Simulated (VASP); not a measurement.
**Run report: CH₁₂O₅, geometry relaxation (part 1 of 7)**

System: CH₁₂O₅ (disordered cell, 18 atoms in the cell).
Method: Kohn-Sham DFT of a periodic cell, PBE, VASP PAW PBE potentials, recommended, no spin polarisation (VASP 6.6.1).

The run did not end well. It belongs to a series of runs on one base structure; here: start relaxed.

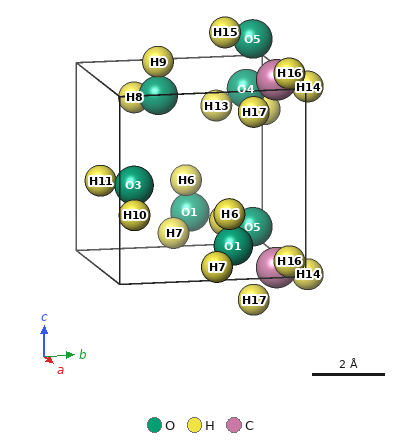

Fig. 1: The structure as given in the input (spheres-only view of the cell of the calculation, seen slightly off an axis; atoms are numbered from 1 in the order of the input).

## INCAR
```
SYSTEM = H12CO5
PREC     = Accurate       ! precision mode
ENCUT    = 520            ! plane-wave cutoff, eV
EDIFF    = 1E-6           ! SCF threshold, eV
ISMEAR   = -1             ! smearing method
SIGMA    = 0.05           ! smearing width, eV
LREAL    = Auto         
LASPH    = .True.         ! aspherical terms in the spheres
NELM     = 100            ! most SCF steps
ALGO     = Fast           ! electronic algorithm
ISIF     = 2              ! what is computed and relaxed
LWAVE    = .False.        ! write WAVECAR
LCHARG   = .False.        ! write CHGCAR
GGA      = PE             ! functional
IBRION   = 2              ! ionic algorithm
NSW      = 35             ! ionic steps
EDIFFG   = -0.3           ! ionic threshold
```

## KPOINTS
```
regular mesh
0
Gamma
  1 1 1
  0 0 0
```

## POSCAR
```
H12CO5
1.0
    5.3085660000      0.0000000000      0.0000000000
    0.0000000000      5.3085660000      0.0000000000
    0.0000000000      0.0000000000      5.3085660000
O H C
5 12 1
Direct
   -0.0264319000      0.6169525000      0.1748010000
    0.4186045000      0.3429306000      0.8877832000
    0.7642884000      0.1322007000      0.4795219000
    0.2103626000      0.8653295000      0.8639654000
    0.5383570000      0.8234046000      0.1893764000
    0.0093000000      0.5873718000      0.3512589000
    0.0855377000      0.5025129000      0.0873048000
    0.2668008000      0.2477874000      0.8532493000
    0.4336474000      0.3376025000      1.0695372000
    0.8821075000      0.1067938000      0.3425462000
    0.6803812000     -0.0289700000      0.4960378000
    0.1439272000      0.9788468000      0.7375164000
    0.2128440000      0.7030296000      0.7806480000
    0.6312437000      1.0965399000     -0.0587826000
    0.5996725000      0.6595305000      0.2420419000
    0.8968342000      0.9361118000      0.0655575000
    0.7049256000      0.7892857000     -0.1678781000
    0.7030860000      0.9127781000     -0.0022623000
```

Hardware: 1 thread of Intel Xeon (Sapphire Rapids), 256 GiB of memory available, shared host.

Launch command:
```bash
cat potpaw_PBE.64/O/POTCAR potpaw_PBE.64/H/POTCAR potpaw_PBE.64/C/POTCAR > POTCAR
mpirun -np 1 vasp_gam > vasp.out
```

## OSZICAR
```
N       E                     dE             d eps       ncg     rms          rms(c)
DAV:   1     0.368744102624E+03    0.36874E+03   -0.26462E+04    66   0.130E+03
DAV:   2    -0.625830021771E+02   -0.43133E+03   -0.39823E+03    84   0.304E+02
DAV:   3    -0.946341307967E+02   -0.32051E+02   -0.31788E+02    84   0.940E+01
DAV:   4    -0.951883319928E+02   -0.55420E+00   -0.55357E+00    84   0.135E+01
DAV:   5    -0.951964356993E+02   -0.81037E-02   -0.81025E-02    83   0.159E+00    0.184E+01
RMM:   6    -0.858225160156E+02    0.93739E+01   -0.23970E+01    66   0.232E+01    0.751E+00
RMM:   7    -0.853267992146E+02    0.49572E+00   -0.38848E+00    66   0.862E+00    0.470E+00
RMM:   8    -0.851328584527E+02    0.19394E+00   -0.54956E-01    66   0.422E+00    0.821E-01
RMM:   9    -0.851267048215E+02    0.61536E-02   -0.11319E-01    66   0.150E+00    0.329E-01
RMM:  10    -0.851329443586E+02   -0.62395E-02   -0.34697E-02    67   0.825E-01    0.236E-01
RMM:  11    -0.851335783738E+02   -0.63402E-03   -0.10256E-02    66   0.541E-01    0.134E-01
RMM:  12    -0.851333121832E+02    0.26619E-03   -0.24464E-03    67   0.204E-01    0.188E-02
RMM:  13    -0.851333658911E+02   -0.53708E-04   -0.57895E-04    69   0.927E-02    0.177E-02
RMM:  14    -0.851333618443E+02    0.40468E-05   -0.80470E-05    66   0.439E-02    0.760E-03
RMM:  15    -0.851333619479E+02   -0.10360E-06   -0.16103E-05    65   0.172E-02    0.262E-03
RMM:  16    -0.851333622868E+02   -0.33890E-06   -0.22426E-06    48   0.740E-03
   1 F= -.85133362E+02 E0= -.85133362E+02  d E =-.851334E+02
       N       E                     dE             d eps       ncg     rms          rms(c)
DAV:   1    -0.849226733041E+02    0.21069E+00   -0.23302E+02    67   0.934E+01    0.344E+00
RMM:   2    -0.853190280521E+02   -0.39635E+00   -0.53691E+00    66   0.139E+01    0.174E+00
RMM:   3    -0.853308368999E+02   -0.11809E-01   -0.43618E-01    66   0.428E+00    0.113E+00
RMM:   4    -0.853236159771E+02    0.72209E-02   -0.11414E-01    66   0.201E+00    0.300E-01
RMM:   5    -0.853234985998E+02    0.11738E-03   -0.11967E-02    66   0.693E-01    0.161E-01
RMM:   6    -0.853239624096E+02   -0.46381E-03   -0.62348E-03    66   0.426E-01    0.115E-01
RMM:   7    -0.853237435718E+02    0.21884E-03   -0.99318E-04    66   0.175E-01    0.415E-02
RMM:   8    -0.853237847880E+02   -0.41216E-04   -0.50076E-04    66   0.115E-01    0.269E-02
RMM:   9    -0.853237690282E+02    0.15760E-04   -0.84040E-05    67   0.450E-02    0.559E-03
RMM:  10    -0.853237745050E+02   -0.54768E-05   -0.41235E-05    66   0.316E-02    0.118E-02
RMM:  11    -0.853237715112E+02    0.29938E-05   -0.86543E-06    62   0.144E-02    0.327E-03
RMM:  12    -0.853237717598E+02   -0.24861E-06   -0.48775E-06    56   0.104E-02
   2 F= -.85323772E+02 E0= -.85323772E+02  d E =-.190409E+00
       N       E                     dE             d eps       ncg     rms          rms(c)
DAV:   1    -0.854040277449E+02   -0.80256E-01   -0.35605E+01    68   0.363E+01    0.133E+00
RMM:   2    -0.854528483741E+02   -0.48821E-01   -0.70386E-01    66   0.514E+00    0.663E-01
RMM:   3    -0.854536852052E+02   -0.83683E-03   -0.52554E-02    66   0.150E+00    0.385E-01
RMM:   4    -0.854532256058E+02    0.45960E-03   -0.12086E-02    66   0.640E-01    0.833E-02
RMM:   5    -0.854533703472E+02   -0.14474E-03   -0.13026E-03    66   0.231E-01    0.366E-02
RMM:   6    -0.854534021430E+02   -0.31796E-04   -0.33784E-04    67   0.997E-02    0.196E-02
RMM:   7    -0.854534075595E+02   -0.54165E-05   -0.77188E-05    66   0.495E-02    0.799E-03
RMM:   8    -0.854534082740E+02   -0.71448E-06   -0.23244E-05    67   0.217E-02    0.267E-03
RMM:   9    -0.854534086211E+02   -0.34711E-06   -0.33780E-06    52   0.934E-03
   3 F= -.85453409E+02 E0= -.85453409E+02  d E =-.320046E+00
       N       E                     dE             d eps       ncg     rms          rms(c)
DAV:   1    -0.857499188363E+02   -0.29651E+00   -0.43959E+01    66   0.398E+01    0.134E+00
RMM:   2    -0.858098842297E+02   -0.59965E-01   -0.74171E-01    66   0.507E+00    0.673E-01
RMM:   3    -0.858132274028E+02   -0.33432E-02   -0.55422E-02    66   0.148E+00    0.408E-01
RMM:   4    -0.858132069270E+02    0.20476E-04   -0.12396E-02    66   0.656E-01    0.874E-02
RMM:   5    -0.858132521984E+02   -0.45271E-04   -0.14854E-03    67   0.225E-01    0.424E-02
RMM:   6    -0.858132915828E+02   -0.39384E-04   -0.47309E-04    66   0.109E-01    0.265E-02
RMM:   7    -0.858132908496E+02    0.73321E-06   -0.93961E-05    66   0.505E-02    0.802E-03
RMM:   8    -0.858132941989E+02   -0.33493E-05   -0.32222E-05    69   0.229E-02    0.470E-03
RMM:   9    -0.858132942478E+02   -0.48886E-07   -0.61682E-06    58   0.128E-02
   4 F= -.85813294E+02 E0= -.85813294E+02  d E =-.359886E+00
       N       E                     dE             d eps       ncg     rms          rms(c)
DAV:   1    -0.852845409298E+02    0.52875E+00   -0.39081E+02    66   0.118E+02    0.470E+00
RMM:   2    -0.861933736882E+02   -0.90883E+00   -0.11670E+01    66   0.192E+01    0.216E+00
RMM:   3    -0.862680353717E+02   -0.74662E-01   -0.10042E+00    66   0.606E+00    0.164E+00
RMM:   4    -0.862550231301E+02    0.13012E-01   -0.29337E-01    66   0.313E+00    0.657E-01
RMM:   5    -0.862491213875E+02    0.59017E-02   -0.27414E-02    66   0.102E+00    0.377E-01
RMM:   6    -0.862492073325E+02   -0.85945E-04   -0.46290E-02    66   0.104E+00    0.297E-01
RMM:   7    -0.862473487607E+02    0.18586E-02   -0.79751E-03    66   0.451E-01    0.540E-02
RMM:   8    -0.862474855652E+02   -0.13680E-03   -0.11985E-03    66   0.192E-01    0.409E-02
RMM:   9    -0.862474516217E+02    0.33944E-04   -0.21771E-04    68   0.678E-02    0.104E-02
RMM:  10    -0.862474634791E+02   -0.11857E-04   -0.66211E-05    66   0.413E-02    0.201E-02
RMM:  11    -0.862474555073E+02    0.79718E-05   -0.13772E-05    64   0.183E-02    0.853E-03
RMM:  12    -0.862474549869E+02    0.52039E-06   -0.12497E-05    63   0.162E-02    0.976E-04
RMM:  13    -0.862474551548E+02   -0.16787E-06   -0.11978E-06    45   0.484E-03
   5 F= -.86247455E+02 E0= -.86247455E+02  d E =-.794047E+00
       N       E                     dE             d eps       ncg     rms          rms(c)
DAV:   1    -0.864499206490E+02   -0.20247E+00   -0.33584E+01    66   0.344E+01    0.109E+00
RMM:   2    -0.864994097588E+02   -0.49489E-01   -0.56585E-01    66   0.440E+00    0.586E-01
RMM:   3    -0.865011183950E+02   -0.17086E-02   -0.40814E-02    66   0.126E+00    0.334E-01
RMM:   4    -0.865012508018E+02   -0.13241E-03   -0.98953E-03    66   0.572E-01    0.699E-02
RMM:   5    -0.865013275559E+02   -0.76754E-04   -0.12851E-03    67   0.190E-01    0.370E-02
RMM:   6    -0.865013616405E+02   -0.34085E-04   -0.23964E-04    69   0.793E-02    0.196E-02
RMM:   7    -0.865013631296E+02   -0.14890E-05   -0.47683E-05    66   0.388E-02    0.847E-03
RMM:   8    -0.865013631805E+02   -0.50883E-07   -0.92575E-06    64   0.159E-02
   6 F= -.86501363E+02 E0= -.86501363E+02  d E =-.253908E+00
       N       E                     dE             d eps       ncg     rms          rms(c)
DAV:   1    -0.863258559624E+02    0.17551E+00   -0.21580E+02    66   0.866E+01    0.289E+00
RMM:   2    -0.867632894535E+02   -0.43743E+00   -0.49513E+00    66   0.124E+01    0.155E+00
RMM:   3    -0.867841958478E+02   -0.20906E-01   -0.39193E-01    66   0.373E+00    0.110E+00
RMM:   4    -0.867784046536E+02    0.57912E-02   -0.12702E-01    66   0.201E+00    0.374E-01
RMM:   5    -0.867766176066E+02    0.17870E-02   -0.11319E-02    66   0.627E-01    0.209E-01
RMM:   6    -0.867771399621E+02   -0.52236E-03   -0.16153E-02    66   0.613E-01    0.190E-01
RMM:   7    -0.867763413549E+02    0.79861E-03   -0.28089E-03    66   0.264E-01    0.483E-02
RMM:   8    -0.867764673938E+02   -0.12604E-03   -0.11831E-03    66   0.171E-01    0.548E-02
RMM:   9    -0.867763898390E+02    0.77555E-04   -0.20207E-04    66   0.704E-02    0.111E-02
RMM:  10    -0.867764018015E+02   -0.11963E-04   -0.12628E-04    66   0.530E-02    0.173E-02
RMM:  11    -0.867763958625E+02    0.59390E-05   -0.11800E-05    62   0.163E-02    0.884E-03
RMM:  12    -0.867763947532E+02    0.11093E-05   -0.10427E-05    61   0.149E-02    0.678E-04
RMM:  13    -0.867763948755E+02   -0.12225E-06   -0.97455E-07    44   0.430E-03
   7 F= -.86776395E+02 E0= -.86776395E+02  d E =-.528940E+00
       N       E                     dE             d eps       ncg     rms          rms(c)
DAV:   1    -0.870136322085E+02   -0.23724E+00   -0.11699E+01    68   0.202E+01    0.828E-01
RMM:   2    -0.870247653137E+02   -0.11133E-01   -0.21858E-01    66   0.274E+00    0.379E-01
RMM:   3    -0.870248162055E+02   -0.50892E-04   -0.17954E-02    66   0.835E-01    0.196E-01
RMM:   4    -0.870247370077E+02    0.79198E-04   -0.30095E-03    66   0.319E-01    0.494E-02
RMM:   5    -0.870247879562E+02   -0.50948E-04   -0.39229E-04    66   0.121E-01    0.157E-02
RMM:   6    -0.870247971633E+02   -0.92072E-05   -0.98209E-05    68   0.488E-02    0.821E-03
RMM:   7    -0.870247983688E+02   -0.12055E-05   -0.17125E-05    66   0.216E-02    0.298E-03
RMM:   8    -0.870247986239E+02   -0.25505E-06   -0.34936E-06    49   0.857E-03
   8 F= -.87024799E+02 E0= -.87024799E+02  d E =-.248404E+00
       N       E                     dE             d eps       ncg     rms          rms(c)
DAV:   1    -0.871548784453E+02   -0.13008E+00   -0.30371E+01    66   0.326E+01    0.128E+00
RMM:   2    -0.871838842140E+02   -0.29006E-01   -0.54761E-01    66   0.443E+00    0.629E-01
RMM:   3    -0.871827306981E+02    0.11535E-02   -0.47367E-02    66   0.136E+00    0.306E-01
RMM:   4    -0.871825015372E+02    0.22916E-03   -0.74028E-03    66   0.507E-01    0.977E-02
RMM:   5    -0.871826224647E+02   -0.12093E-03   -0.11395E-03    66   0.207E-01    0.252E-02
RMM:   6    -0.871826450886E+02   -0.22624E-04   -0.25720E-04    68   0.830E-02    0.154E-02
RMM:   7    -0.871826480777E+02   -0.29891E-05   -0.41901E-05    66   0.359E-02    0.516E-03
RMM:   8    -0.871826490597E+02   -0.98195E-06   -0.11113E-05    62   0.154E-02    0.225E-03
RMM:   9    -0.871826492531E+02   -0.19342E-06   -0.23550E-06    48   0.772E-03
   9 F= -.87182649E+02 E0= -.87182649E+02  d E =-.406254E+00
       N       E                     dE             d eps       ncg     rms          rms(c)
DAV:   1    -0.873517950436E+02   -0.16915E+00   -0.12315E+01    84   0.211E+01    0.678E-01
RMM:   2    -0.873696718596E+02   -0.17877E-01   -0.21920E-01    66   0.280E+00    0.400E-01
RMM:   3    -0.873696390142E+02    0.32845E-04   -0.16979E-02    66   0.816E-01    0.231E-01
RMM:   4    -0.873695613507E+02    0.77664E-04   -0.49333E-03    66   0.395E-01    0.512E-02
RMM:   5    -0.873696125968E+02   -0.51246E-04   -0.57072E-04    67   0.135E-01    0.232E-02
RMM:   6    -0.873696327059E+02   -0.20109E-04   -0.15691E-04    71   0.560E-02    0.150E-02
RMM:   7    -0.873696351355E+02   -0.24295E-05   -0.50298E-05    66   0.346E-02    0.106E-02
RMM:   8    -0.873696327386E+02    0.23969E-05   -0.86144E-06    60   0.145E-02    0.281E-03
RMM:   9    -0.873696328684E+02   -0.12981E-06   -0.30147E-06    50   0.843E-03
  10 F= -.87369633E+02 E0= -.87369633E+02  d E =-.186984E+00
       N       E                     dE             d eps       ncg     rms          rms(c)
DAV:   1    -0.874400268206E+02   -0.70394E-01   -0.35497E+01    66   0.359E+01    0.118E+00
RMM:   2    -0.874909491710E+02   -0.50922E-01   -0.63810E-01    66   0.483E+00    0.680E-01
RMM:   3    -0.874908198449E+02    0.12933E-03   -0.46477E-02    66   0.140E+00    0.403E-01
RMM:   4    -0.874903075264E+02    0.51232E-03   -0.13686E-02    66   0.681E-01    0.882E-02
RMM:   5    -0.874903775000E+02   -0.69974E-04   -0.12647E-03    66   0.226E-01    0.399E-02
RMM:   6    -0.874904203258E+02   -0.42826E-04   -0.31584E-04    67   0.964E-02    0.242E-02
RMM:   7    -0.874904245343E+02   -0.42085E-05   -0.10431E-04    66   0.548E-02    0.127E-02
RMM:   8    -0.874904217069E+02    0.28274E-05   -0.20526E-05    67   0.220E-02    0.289E-03
RMM:   9    -0.874904223285E+02   -0.62157E-06   -0.63985E-06    54   0.123E-02
  11 F= -.87490422E+02 E0= -.87490422E+02  d E =-.307773E+00
       N       E                     dE             d eps       ncg     rms          rms(c)
DAV:   1    -0.876071013295E+02   -0.11668E+00   -0.97864E+00    82   0.185E+01    0.656E-01
RMM:   2    -0.876187401496E+02   -0.11639E-01   -0.16812E-01    66   0.239E+00    0.329E-01
RMM:   3    -0.876192494793E+02   -0.50933E-03   -0.13278E-02    66   0.703E-01    0.189E-01
RMM:   4    -0.876192328122E+02    0.16667E-04   -0.29924E-03    66   0.304E-01    0.342E-02
RMM:   5    -0.876192848777E+02   -0.52066E-04   -0.40124E-04    67   0.108E-01    0.187E-02
RMM:   6    -0.876192932668E+02   -0.83891E-05   -0.87750E-05    67   0.457E-02    0.831E-03
RMM:   7    -0.876192939104E+02   -0.64367E-06   -0.16171E-05    65   0.192E-02    0.290E-03
RMM:   8    -0.876192941528E+02   -0.24241E-06   -0.21163E-06    47   0.777E-03
  12 F= -.87619294E+02 E0= -.87619294E+02  d E =-.128872E+00
       N       E                     dE             d eps       ncg     rms          rms(c)
DAV:   1    -0.876609856213E+02   -0.41692E-01   -0.17296E+01    68   0.246E+01    0.887E-01
RMM:   2    -0.876827294515E+02   -0.21744E-01   -0.30923E-01    66   0.321E+00    0.435E-01
RMM:   3    -0.876837936377E+02   -0.10642E-02   -0.23717E-02    66   0.945E-01    0.258E-01
RMM:   4    -0.876836894729E+02    0.10416E-03   -0.52632E-03    66   0.412E-01    0.463E-02
RMM:   5    -0.876837600714E+02   -0.70598E-04   -0.64631E-04    68   0.145E-01    0.247E-02
RMM:   6    -0.876837727744E+02   -0.12703E-04   -0.14958E-04    66   0.629E-02    0.143E-02
RMM:   7    -0.876837721283E+02    0.64611E-06   -0.25012E-05    65   0.265E-02    0.453E-03
RMM:   8    -0.876837731264E+02   -0.99813E-06   -0.86465E-06    58   0.142E-02
  13 F= -.87683773E+02 E0= -.87683773E+02  d E =-.193351E+00
       N       E                     dE             d eps       ncg     rms          rms(c)
DAV:   1    -0.877461971654E+02   -0.62425E-01   -0.26099E+00    84   0.995E+00    0.387E-01
RMM:   2    -0.877491883578E+02   -0.29912E-02   -0.51897E-02    66   0.140E+00    0.200E-01
RMM:   3    -0.877491411087E+02    0.47249E-04   -0.45349E-03    66   0.426E-01    0.984E-02
RMM:   4    -0.877491269415E+02    0.14167E-04   -0.71691E-04    66   0.159E-01    0.327E-02
RMM:   5    -0.877491387463E+02   -0.11805E-04   -0.12417E-04    66   0.677E-02    0.863E-03
RMM:   6    -0.877491409039E+02   -0.21576E-05   -0.32334E-05    67   0.292E-02    0.478E-03
RMM:   7    -0.877491408079E+02    0.96046E-07   -0.57952E-06    57   0.126E-02
  14 F= -.87749141E+02 E0= -.87749141E+02  d E =-.653677E-01
       N       E                     dE             d eps       ncg     rms          rms(c)
DAV:   1    -0.877825350563E+02   -0.33394E-01   -0.75230E+00    66   0.169E+01    0.649E-01
RMM:   2    -0.877906608806E+02   -0.81258E-02   -0.14420E-01    66   0.234E+00    0.344E-01
RMM:   3    -0.877903371013E+02    0.32378E-03   -0.12897E-02    66   0.722E-01    0.161E-01
RMM:   4    -0.877903089429E+02    0.28158E-04   -0.19035E-03    66   0.263E-01    0.599E-02
RMM:   5    -0.877903405972E+02   -0.31654E-04   -0.36924E-04    66   0.116E-01    0.153E-02
RMM:   6    -0.877903476890E+02   -0.70917E-05   -0.10196E-04    67   0.517E-02    0.106E-02
RMM:   7    -0.877903458566E+02    0.18324E-05   -0.15450E-05    66   0.215E-02    0.259E-03
RMM:   8    -0.877903462293E+02   -0.37272E-06   -0.53405E-06    56   0.117E-02
  15 F= -.87790346E+02 E0= -.87790346E+02  d E =-.106573E+00
       N       E                     dE             d eps       ncg     rms          rms(c)
DAV:   1    -0.878437702306E+02   -0.53424E-01   -0.41302E+00    66   0.122E+01    0.391E-01
RMM:   2    -0.878480635582E+02   -0.42933E-02   -0.58671E-02    66   0.150E+00    0.224E-01
RMM:   3    -0.878478852032E+02    0.17835E-03   -0.42637E-03    66   0.427E-01    0.111E-01
RMM:   4    -0.878478704461E+02    0.14757E-04   -0.10785E-03    66   0.187E-01    0.259E-02
RMM:   5    -0.878478794786E+02   -0.90326E-05   -0.80752E-05    66   0.582E-02    0.108E-02
RMM:   6    -0.878478821984E+02   -0.27197E-05   -0.18688E-05    67   0.241E-02    0.349E-03
RMM:   7    -0.878478824842E+02   -0.28588E-06   -0.39277E-06    53   0.106E-02
  16 F= -.87847882E+02 E0= -.87847882E+02  d E =-.575363E-01
       N       E                     dE             d eps       ncg     rms          rms(c)
DAV:   1    -0.879013760593E+02   -0.53494E-01   -0.37115E+01    66   0.364E+01    0.116E+00
RMM:   2    -0.879436876189E+02   -0.42312E-01   -0.55863E-01    66   0.459E+00    0.672E-01
RMM:   3    -0.879419527797E+02    0.17348E-02   -0.40721E-02    66   0.132E+00    0.360E-01
RMM:   4    -0.879415197479E+02    0.43303E-03   -0.11548E-02    66   0.609E-01    0.827E-02
RMM:   5    -0.879415809141E+02   -0.61166E-04   -0.94776E-04    66   0.196E-01    0.361E-02
RMM:   6    -0.879416079193E+02   -0.27005E-04   -0.19231E-04    67   0.785E-02    0.166E-02
RMM:   7    -0.879416125938E+02   -0.46746E-05   -0.63774E-05    66   0.437E-02    0.936E-03
RMM:   8    -0.879416109294E+02    0.16645E-05   -0.14698E-05    65   0.196E-02    0.226E-03
RMM:   9    -0.879416114924E+02   -0.56305E-06   -0.46716E-06    54   0.106E-02
  17 F= -.87941611E+02 E0= -.87941611E+02  d E =-.151265E+00
       N       E                     dE             d eps       ncg     rms          rms(c)
```

Run time: the PBE relaxation behind this (18 atoms in its input) lasted 4.4 min of wall time on one MPI rank of Intel Xeon Platinum 8488C (Sapphire Rapids). The machine was shared with other jobs.
